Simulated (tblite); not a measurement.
# C₄H₃AlBr₂O: geometry relaxation

The run: geometry relaxation of C₄H₃AlBr₂O. Method and program: GFN2-xTB geometry optimisation, gas phase (tblite 0.8.0).

It belongs to a series of runs on one base structure; here: H on Al replaced by 2-furyl.

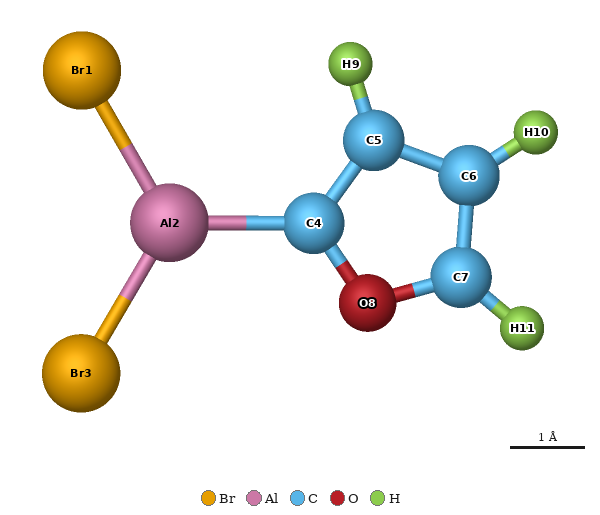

The input geometry (ball-and-stick view, seen on its broad side; atoms are numbered from 1 in the order of the input). Sticks mark near contacts.

**Input**
```
{"job": {"kind": "relax", "xc": "GFN2-xTB", "basis": "xTB"}, "charge": 0, "multiplicity": 1}
Br     3.421600    -2.018500    -0.116700
Al     2.292200     0.078700    -0.261100
Br     3.544500     2.060600    -0.618100
C      0.342700     0.164100    -0.065300
C     -0.497400    -0.917900     0.168300
C     -1.773800    -0.393600     0.228300
C     -1.629300     0.970300     0.048300
O     -0.355600     1.267200    -0.112200
H     -0.210800    -1.960000     0.258300
H     -2.693100    -0.939100     0.397500
H     -2.435500     1.690700     0.046800
```

The first line tells a small driver script what to run in tblite; the rest is the geometry in Å.

Launched with:
```bash
OMP_NUM_THREADS=1 python <driver script> task.json out
```

**The program's output**
```
step      E/eV     max force
  0    -639.32287    2.362
  1    -639.50547    1.314
  2    -639.58652    0.909
  3    -639.63147    0.545
  4    -639.64137    0.450
  5    -639.65092    0.268
  6    -639.65679    0.291
  7    -639.66325    0.196
  8    -639.66530    0.120
  9    -639.66657    0.124
 10    -639.66754    0.137
 11    -639.66887    0.105
 12    -639.67003    0.101
 13    -639.67091    0.101
 14    -639.67154    0.090
 15    -639.67215    0.094
 16    -639.67276    0.078
 17    -639.67324    0.059
 18    -639.67354    0.044
 19    -639.67378    0.054
 20    -639.67403    0.058
 21    -639.67425    0.046
 22    -639.67440    0.033
 23    -639.67454    0.050
 24    -639.67478    0.068
 25    -639.67527    0.114
 26    -639.67621    0.162
 27    -639.67763    0.173
 28    -639.67913    0.116
 29    -639.68019    0.062
 30    -639.68075    0.056
 31    -639.68113    0.059
 32    -639.68146    0.056
 33    -639.68177    0.056
 34    -639.68224    0.091
 35    -639.68316    0.140
 36    -639.68480    0.179
 37    -639.68700    0.178
 38    -639.68935    0.137
 39    -639.69115    0.098
 40    -639.69163    0.145
 41    -639.69279    0.104
 42    -639.69335    0.076
 43    -639.69423    0.054
 44    -639.69442    0.048
 45    -639.69472    0.050
 46    -639.69491    0.029
 47    -639.69502    0.013
 48    -639.69504    0.007
```

**Trajectory as extended XYZ (Å, eV, eV/Å), 20 of the 49 frames kept, from step=0 to step=48**
```
11
Properties=species:S:1:pos:R:3:forces:R:3 step=0 energy=-639.32287
Br    3.4216   -2.0185   -0.1167   -0.7710   1.3530  -0.0950
Al    2.2922    0.0787   -0.2611    1.3400   0.0140  -0.1000
Br    3.5445    2.0606   -0.6181   -0.7170  -1.1850   0.2030
C     0.3427    0.1641   -0.0653    1.4750  -1.8360   0.1780
C    -0.4974   -0.9179    0.1683    0.6940  -0.7050  -0.1150
C    -1.7738   -0.3936    0.2283   -1.0190   0.4720   0.1160
C    -1.6293    0.9703    0.0483   -1.1810  -0.9220   0.2890
O    -0.3556    1.2672   -0.1122   -0.6440   2.0370  -0.2900
H    -0.2108   -1.9600    0.2583   -0.0110   0.3470  -0.0300
H    -2.6931   -0.9391    0.3975    0.2700   0.2580  -0.0790
H    -2.4355    1.6907    0.0468    0.5640   0.1670  -0.0780
11
Properties=species:S:1:pos:R:3:forces:R:3 step=3 energy=-639.63147
Br    3.3736   -1.9337   -0.1228   -0.1070   0.1300  -0.0110
Al    2.3650    0.0811   -0.2662   -0.5390   0.0400   0.0730
Br    3.5019    1.9883   -0.6059    0.0330   0.0170  -0.0120
C     0.3832    0.1299   -0.0590   -0.2280   0.2310  -0.0100
C    -0.4839   -0.9269    0.1609    0.0030   0.2560  -0.0290
C    -1.7899   -0.3940    0.2339    0.3590  -0.0740  -0.0250
C    -1.6560    0.9486    0.0567    0.2420  -0.0670  -0.0210
O    -0.3756    1.2901   -0.1197    0.2630  -0.4630   0.0220
H    -0.2082   -1.9561    0.2581    0.0560  -0.1400   0.0090
H    -2.6935   -0.9328    0.3957   -0.1900  -0.1160   0.0320
H    -2.4111    1.7083    0.0422    0.1070   0.1860  -0.0300
11
Properties=species:S:1:pos:R:3:forces:R:3 step=5 energy=-639.65092
Br    3.3664   -1.9239   -0.1235   -0.1100   0.1170  -0.0070
Al    2.3435    0.0839   -0.2631   -0.2450   0.1050   0.0300
Br    3.5012    1.9855   -0.6058   -0.0230  -0.0500   0.0030
C     0.3786    0.1362   -0.0593    0.0910  -0.1880   0.0060
C    -0.4805   -0.9243    0.1601    0.0220  -0.2280   0.0310
C    -1.7827   -0.3995    0.2341   -0.0780   0.0620   0.0010
C    -1.6487    0.9475    0.0561    0.0250  -0.1130   0.0070
O    -0.3661    1.2764   -0.1196   -0.0440   0.2200  -0.0240
H    -0.2060   -1.9590    0.2581    0.0480   0.0230  -0.0100
H    -2.6978   -0.9357    0.3964    0.0830   0.0110  -0.0110
H    -2.4024    1.7156    0.0406    0.2310   0.0420  -0.0260
11
Properties=species:S:1:pos:R:3:forces:R:3 step=8 energy=-639.66530
Br    3.3442   -1.8967   -0.1253   -0.0430  -0.0260   0.0060
Al    2.3112    0.0976   -0.2584    0.0980   0.0680  -0.0140
Br    3.4949    1.9731   -0.6046    0.0230   0.0810  -0.0140
C     0.3769    0.1267   -0.0583   -0.0740  -0.0850   0.0100
C    -0.4786   -0.9350    0.1611   -0.0840  -0.0190   0.0200
C    -1.7798   -0.4035    0.2348   -0.0520  -0.0020  -0.0010
C    -1.6396    0.9411    0.0557   -0.0110   0.0660  -0.0110
O    -0.3602    1.2737   -0.1210   -0.0050  -0.0300   0.0110
H    -0.1978   -1.9649    0.2576    0.0370  -0.0720   0.0040
H    -2.6953   -0.9376    0.3961    0.0470   0.0090  -0.0040
H    -2.3704    1.7282    0.0363    0.0640   0.0100  -0.0070
11
Properties=species:S:1:pos:R:3:forces:R:3 step=10 energy=-639.66754
Br    3.3385   -1.8951   -0.1251   -0.0430  -0.0070   0.0050
Al    2.3114    0.1039   -0.2585    0.0360   0.0160  -0.0040
Br    3.4960    1.9774   -0.6055    0.0260   0.0940  -0.0150
C     0.3733    0.1201   -0.0577    0.0220  -0.0120   0.0010
C    -0.4838   -0.9400    0.1629    0.0000   0.0200  -0.0050
C    -1.7822   -0.4020    0.2345    0.0150  -0.0260   0.0010
C    -1.6386    0.9419    0.0551    0.0190   0.0100  -0.0030
O    -0.3596    1.2722   -0.1206    0.0580  -0.1240   0.0080
H    -0.1946   -1.9694    0.2577   -0.0250  -0.0210   0.0050
H    -2.6927   -0.9377    0.3960   -0.0770  -0.0230   0.0120
H    -2.3623    1.7313    0.0352   -0.0310   0.0740  -0.0060
11
Properties=species:S:1:pos:R:3:forces:R:3 step=13 energy=-639.67091
Br    3.3214   -1.8916   -0.1242   -0.0140   0.0000   0.0030
Al    2.3158    0.1184   -0.2593   -0.0060   0.0160  -0.0050
Br    3.4999    1.9965   -0.6087   -0.0230   0.0270   0.0000
C     0.3736    0.1044   -0.0563    0.0680  -0.0090   0.0050
C    -0.4905   -0.9495    0.1651    0.0520  -0.0040  -0.0160
C    -1.7865   -0.4028    0.2345    0.0030  -0.0270   0.0090
C    -1.6352    0.9423    0.0543    0.0150  -0.0420   0.0080
O    -0.3514    1.2581   -0.1196    0.0090   0.0390  -0.0120
H    -0.1947   -1.9786    0.2588   -0.1000   0.0120   0.0100
H    -2.6981   -0.9398    0.3971   -0.0360   0.0320  -0.0010
H    -2.3488    1.7452    0.0324    0.0320  -0.0430   0.0000
11
Properties=species:S:1:pos:R:3:forces:R:3 step=15 energy=-639.67215
Br    3.3142   -1.8902   -0.1237   -0.0010   0.0000   0.0010
Al    2.3182    0.1244   -0.2601    0.0190   0.0150  -0.0080
Br    3.4994    2.0055   -0.6098   -0.0360   0.0070   0.0040
C     0.3781    0.0992   -0.0554   -0.0330   0.0170   0.0010
C    -0.4894   -0.9518    0.1645   -0.0210  -0.0070   0.0050
C    -1.7868   -0.4054    0.2351    0.0160   0.0130  -0.0030
C    -1.6324    0.9397    0.0545    0.0290  -0.0070  -0.0020
O    -0.3474    1.2539   -0.1199   -0.0110   0.0290   0.0010
H    -0.2025   -1.9815    0.2600   -0.0560  -0.0380   0.0100
H    -2.7033   -0.9382    0.3975    0.0460   0.0510  -0.0120
H    -2.3427    1.7472    0.0315    0.0480  -0.0810   0.0040
11
Properties=species:S:1:pos:R:3:forces:R:3 step=18 energy=-639.67354
Br    3.3059   -1.8887   -0.1229    0.0110   0.0130  -0.0020
Al    2.3216    0.1323   -0.2617   -0.0090  -0.0190   0.0000
Br    3.4948    2.0180   -0.6109   -0.0360   0.0040   0.0040
C     0.3808    0.0940   -0.0545   -0.0060  -0.0200  -0.0040
C    -0.4897   -0.9558    0.1647   -0.0080  -0.0110   0.0110
C    -1.7848   -0.4065    0.2352    0.0200   0.0250  -0.0090
C    -1.6257    0.9364    0.0543    0.0130   0.0310  -0.0070
O    -0.3423    1.2508   -0.1201    0.0300  -0.0250   0.0070
H    -0.2178   -1.9891    0.2625    0.0010  -0.0260   0.0020
H    -2.7049   -0.9312    0.3967    0.0260   0.0130  -0.0050
H    -2.3324    1.7425    0.0308   -0.0410   0.0150   0.0020
11
Properties=species:S:1:pos:R:3:forces:R:3 step=20 energy=-639.67403
Br    3.3041   -1.8873   -0.1228    0.0210   0.0020  -0.0020
Al    2.3218    0.1337   -0.2622   -0.0200  -0.0140   0.0020
Br    3.4900    2.0226   -0.6109   -0.0360   0.0010   0.0040
C     0.3808    0.0903   -0.0545    0.0440  -0.0380   0.0030
C    -0.4908   -0.9587    0.1658    0.0230  -0.0090  -0.0040
C    -1.7829   -0.4045    0.2344   -0.0080   0.0040   0.0020
C    -1.6223    0.9379    0.0537   -0.0020   0.0100   0.0010
O    -0.3384    1.2487   -0.1196    0.0280   0.0000  -0.0050
H    -0.2229   -1.9941    0.2636   -0.0010   0.0150  -0.0010
H    -2.7025   -0.9274    0.3959   -0.0230  -0.0060   0.0020
H    -2.3315    1.7414    0.0307   -0.0280   0.0350  -0.0020
11
Properties=species:S:1:pos:R:3:forces:R:3 step=23 energy=-639.67454
Br    3.3052   -1.8858   -0.1230    0.0330  -0.0100  -0.0020
Al    2.3214    0.1335   -0.2627    0.0120  -0.0120   0.0010
Br    3.4801    2.0275   -0.6104   -0.0290   0.0080   0.0020
C     0.3840    0.0838   -0.0540   -0.0180   0.0100   0.0050
C    -0.4909   -0.9616    0.1664   -0.0210   0.0070  -0.0040
C    -1.7814   -0.4021    0.2340   -0.0150  -0.0040   0.0050
C    -1.6183    0.9403    0.0531    0.0050  -0.0090   0.0020
O    -0.3318    1.2457   -0.1196   -0.0100  -0.0010  -0.0030
H    -0.2288   -1.9981    0.2647    0.0070   0.0090  -0.0010
H    -2.7025   -0.9235    0.3952   -0.0140   0.0020   0.0000
H    -2.3317    1.7428    0.0304    0.0500   0.0000  -0.0050
11
Properties=species:S:1:pos:R:3:forces:R:3 step=25 energy=-639.67527
Br    3.3130   -1.8853   -0.1237    0.0340  -0.0040  -0.0040
Al    2.3219    0.1306   -0.2631    0.0390  -0.0290   0.0030
Br    3.4605    2.0355   -0.6093   -0.0140   0.0210  -0.0020
C     0.3878    0.0753   -0.0522   -0.0970   0.0590  -0.0090
C    -0.4930   -0.9645    0.1662   -0.0630   0.0170   0.0150
C    -1.7823   -0.3999    0.2344    0.0110  -0.0010  -0.0070
C    -1.6122    0.9420    0.0529    0.0080  -0.0080  -0.0070
O    -0.3235    1.2417   -0.1204   -0.0410  -0.0320   0.0180
H    -0.2357   -2.0008    0.2659    0.0160  -0.0350   0.0020
H    -2.7064   -0.9184    0.3944    0.0240   0.0250  -0.0040
H    -2.3247    1.7465    0.0290    0.0820  -0.0140  -0.0050
11
Properties=species:S:1:pos:R:3:forces:R:3 step=28 energy=-639.67913
Br    3.3672   -1.8814   -0.1292    0.0470   0.0160  -0.0110
Al    2.3271    0.1092   -0.2639    0.0310   0.0080   0.0110
Br    3.3370    2.0871   -0.6032    0.0160  -0.0110  -0.0050
C     0.3970    0.0282   -0.0438   -0.0900   0.0560  -0.0480
C    -0.5137   -0.9844    0.1695   -0.0120  -0.0050   0.0500
C    -1.7875   -0.3858    0.2347    0.0510  -0.0150  -0.0350
C    -1.5761    0.9499    0.0499   -0.0410  -0.0130  -0.0190
O    -0.2801    1.2144   -0.1215   -0.0700  -0.0530   0.0540
H    -0.2739   -2.0234    0.2731   -0.0200  -0.0830   0.0080
H    -2.7255   -0.8823    0.3893    0.0470   0.0600  -0.0010
H    -2.2661    1.7711    0.0192    0.0400   0.0420  -0.0020
11
Properties=species:S:1:pos:R:3:forces:R:3 step=30 energy=-639.68075
Br    3.3906   -1.8769   -0.1322    0.0500   0.0210  -0.0120
Al    2.3286    0.1020   -0.2632   -0.0180   0.0180   0.0150
Br    3.2888    2.1047   -0.6008    0.0320  -0.0160  -0.0060
C     0.3965    0.0114   -0.0431    0.0370  -0.0320  -0.0160
C    -0.5216   -0.9940    0.1735    0.0410  -0.0260   0.0110
C    -1.7875   -0.3813    0.2330   -0.0060  -0.0200  -0.0120
C    -1.5645    0.9518    0.0477   -0.0390  -0.0050  -0.0050
O    -0.2671    1.2022   -0.1193   -0.0120   0.0110   0.0090
H    -0.2894   -2.0365    0.2762   -0.0440  -0.0180   0.0060
H    -2.7301   -0.8649    0.3873   -0.0180   0.0160   0.0070
H    -2.2388    1.7842    0.0149   -0.0220   0.0500   0.0010
11
Properties=species:S:1:pos:R:3:forces:R:3 step=33 energy=-639.68177
Br    3.4082   -1.8716   -0.1353    0.0350   0.0420  -0.0110
Al    2.3292    0.0999   -0.2610    0.0010   0.0040   0.0070
Br    3.2718    2.1106   -0.6006    0.0370  -0.0140  -0.0040
C     0.3979    0.0025   -0.0442   -0.0130  -0.0140   0.0270
C    -0.5229   -0.9997    0.1762   -0.0450   0.0050  -0.0230
C    -1.7876   -0.3811    0.2310   -0.0250   0.0210   0.0120
C    -1.5628    0.9521    0.0462    0.0290   0.0070   0.0040
O    -0.2630    1.1965   -0.1174    0.0210  -0.0070  -0.0240
H    -0.3022   -2.0452    0.2785   -0.0220   0.0100   0.0030
H    -2.7344   -0.8552    0.3872   -0.0170  -0.0200   0.0040
H    -2.2289    1.7938    0.0133    0.0010  -0.0340   0.0050
11
Properties=species:S:1:pos:R:3:forces:R:3 step=35 energy=-639.68316
Br    3.4403   -1.8582   -0.1414    0.0220   0.0470  -0.0060
Al    2.3291    0.0965   -0.2566    0.0300   0.0010  -0.0100
Br    3.2549    2.1141   -0.6007    0.0370  -0.0080  -0.0010
C     0.3997   -0.0116   -0.0422   -0.1140   0.0330   0.0230
C    -0.5292   -1.0063    0.1764   -0.1330   0.0420  -0.0060
C    -1.7916   -0.3786    0.2298    0.0020   0.0470   0.0120
C    -1.5581    0.9538    0.0448    0.0640   0.0110  -0.0020
O    -0.2552    1.1890   -0.1183    0.0110  -0.0750  -0.0040
H    -0.3232   -2.0541    0.2821    0.0060   0.0060  -0.0020
H    -2.7435   -0.8451    0.3879    0.0340  -0.0070  -0.0090
H    -2.2178    1.8032    0.0122    0.0410  -0.0960   0.0040
11
Properties=species:S:1:pos:R:3:forces:R:3 step=38 energy=-639.68935
Br    3.5826   -1.7794   -0.1705   -0.0180   0.0490   0.0170
Al    2.3234    0.0881   -0.2379    0.0050  -0.0450  -0.0650
Br    3.1765    2.1342   -0.6014    0.0200   0.0230   0.0150
C     0.3955   -0.0865   -0.0295   -0.0970   0.0100  -0.0370
C    -0.5772   -1.0407    0.1791   -0.0830   0.0560   0.0700
C    -1.8127   -0.3594    0.2269    0.0440   0.0240   0.0040
C    -1.5225    0.9618    0.0377    0.0250  -0.0270  -0.0040
O    -0.2104    1.1415   -0.1226   -0.0150  -0.1150   0.0720
H    -0.4223   -2.0967    0.2983    0.0280   0.0500  -0.0230
H    -2.7792   -0.7961    0.3887    0.0520   0.0530  -0.0330
H    -2.1482    1.8360    0.0052    0.0390  -0.0770  -0.0150
11
Properties=species:S:1:pos:R:3:forces:R:3 step=40 energy=-639.69163
Br    3.6315   -1.7346   -0.1814    0.0350  -0.0350   0.0220
Al    2.3151    0.0870   -0.2353   -0.0780  -0.0110  -0.0660
Br    3.1323    2.1472   -0.5996    0.0130   0.0440   0.0150
C     0.3895   -0.1269   -0.0250    0.1280  -0.0630  -0.0270
C    -0.6031   -1.0575    0.1853    0.0660  -0.0570   0.0470
C    -1.8184   -0.3490    0.2268   -0.0500  -0.0410   0.0170
C    -1.4984    0.9625    0.0345   -0.0530   0.0100   0.0160
O    -0.1852    1.1108   -0.1203    0.0350   0.0520   0.0270
H    -0.4650   -2.1153    0.3043    0.0020   0.0260  -0.0130
H    -2.7900   -0.7683    0.3855   -0.0580   0.0390  -0.0170
H    -2.1029    1.8468   -0.0007   -0.0410   0.0360  -0.0210
11
Properties=species:S:1:pos:R:3:forces:R:3 step=43 energy=-639.69423
Br    3.6985   -1.6895   -0.1919    0.0050   0.0110   0.0140
Al    2.3078    0.0807   -0.2402    0.0120  -0.0150  -0.0510
Br    3.0477    2.1744   -0.5934    0.0170   0.0110   0.0120
C     0.3948   -0.1844   -0.0196   -0.0320   0.0210   0.0220
C    -0.6260   -1.0813    0.1952   -0.0260  -0.0020  -0.0070
C    -1.8233   -0.3375    0.2269    0.0060  -0.0040   0.0130
C    -1.4659    0.9644    0.0322    0.0100   0.0020   0.0200
O    -0.1464    1.0732   -0.1157    0.0020   0.0010  -0.0040
H    -0.5249   -2.1414    0.3126    0.0200  -0.0340   0.0040
H    -2.8109   -0.7222    0.3791   -0.0130   0.0170  -0.0110
H    -2.0460    1.8664   -0.0111   -0.0020  -0.0070  -0.0130
11
Properties=species:S:1:pos:R:3:forces:R:3 step=45 energy=-639.69472
Br    3.7184   -1.6705   -0.1942    0.0070   0.0000   0.0070
Al    2.3042    0.0807   -0.2467   -0.0060  -0.0250  -0.0220
Br    3.0363    2.1781   -0.5909    0.0140   0.0230   0.0040
C     0.3937   -0.2003   -0.0167   -0.0110   0.0250   0.0150
C    -0.6347   -1.0880    0.1982   -0.0100  -0.0150  -0.0140
C    -1.8255   -0.3346    0.2286   -0.0050   0.0000   0.0060
C    -1.4574    0.9638    0.0335    0.0000   0.0140   0.0060
O    -0.1372    1.0620   -0.1139    0.0000   0.0090  -0.0050
H    -0.5418   -2.1487    0.3148    0.0180  -0.0460   0.0090
H    -2.8180   -0.7082    0.3762   -0.0100   0.0040   0.0000
H    -2.0325    1.8684   -0.0148    0.0010   0.0110  -0.0060
11
Properties=species:S:1:pos:R:3:forces:R:3 step=48 energy=-639.69504
Br    3.7173   -1.6732   -0.1920   -0.0040   0.0040   0.0010
Al    2.3036    0.0788   -0.2524    0.0050  -0.0020  -0.0030
Br    3.0489    2.1747   -0.5899   -0.0010  -0.0020   0.0020
C     0.3917   -0.1939   -0.0157    0.0030  -0.0030  -0.0050
C    -0.6335   -1.0869    0.1972    0.0020   0.0020   0.0010
C    -1.8264   -0.3360    0.2298   -0.0010   0.0000  -0.0030
C    -1.4622    0.9641    0.0356   -0.0010  -0.0010  -0.0070
O    -0.1425    1.0664   -0.1135    0.0010   0.0020   0.0070
H    -0.5331   -2.1483    0.3141   -0.0010   0.0040   0.0020
H    -2.8189   -0.7106    0.3760   -0.0020  -0.0020   0.0040
H    -2.0394    1.8676   -0.0153    0.0010  -0.0020   0.0030
```

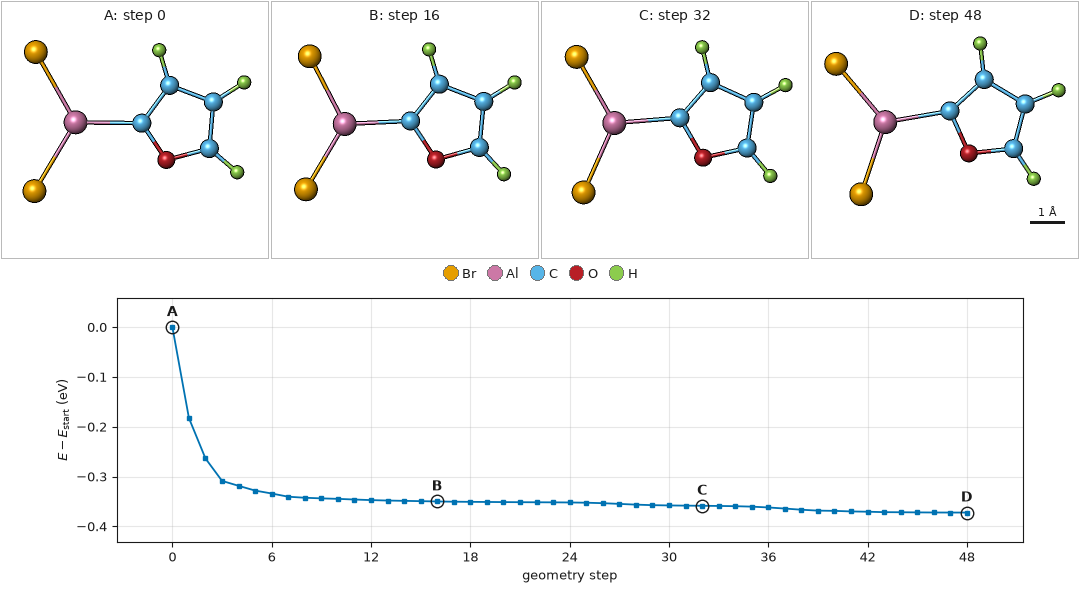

Frames of the relaxation (ball-and-stick view, seen at a tilt) above the curves, on which the letters mark them (steps are counted from 0).

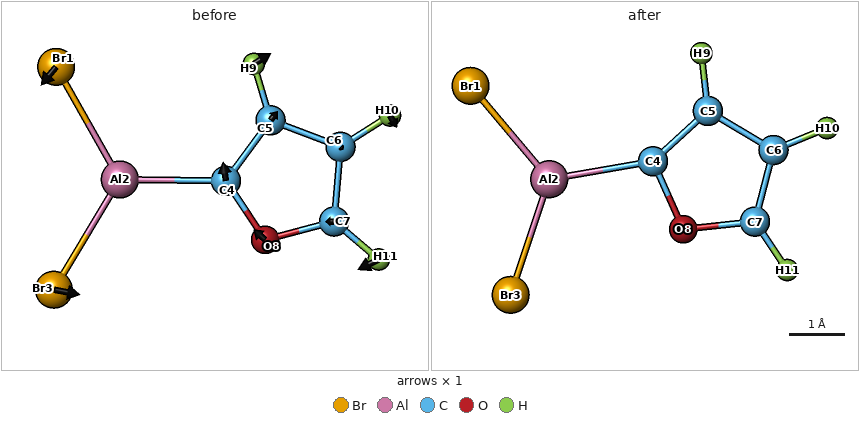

Before (left) and after (right) the relaxation, at one scale (ball-and-stick view, seen at a tilt). The black arrows give the displacements, at true length. After 48 geometry steps the energy has fallen by 0.372 eV. The largest force component goes from 2 to 0.007 eV/Å. Br3 moves most after the best rigid fit: 0.50 Å. By element the largest moves are Br 0.50 Å, H 0.44 Å, C 0.37 Å, O 0.29 Å, Al 0.02 Å. Distances before and after: Br1–Al2 2.386 → 2.252 Å, Al2–Br3 2.371 → 2.250 Å, C4–O8 1.306 → 1.372 Å, C5–C6 1.381 → 1.410 Å. Among the angles that change: Al2–C4–C5 125.7° → 147.3°, Al2–C4–O8 124.4° → 104.2°, O8–C7–H11 124.8° → 117.6°. (Atoms are counted from 1 in the order of the input.)

**Key numbers**

| quantity | value |
| --- | --- |
| outcome | converged |
| total energy | −639.6950 eV |
| hardware | 1 CPU thread, shared host |
| peak memory | 0.18 GiB |

The GFN2-xTB geometry optimisation behind this (11 atoms in its input) took 0.34 s of wall time on one thread of Arm Neoverse V2. The machine was shared with other jobs.
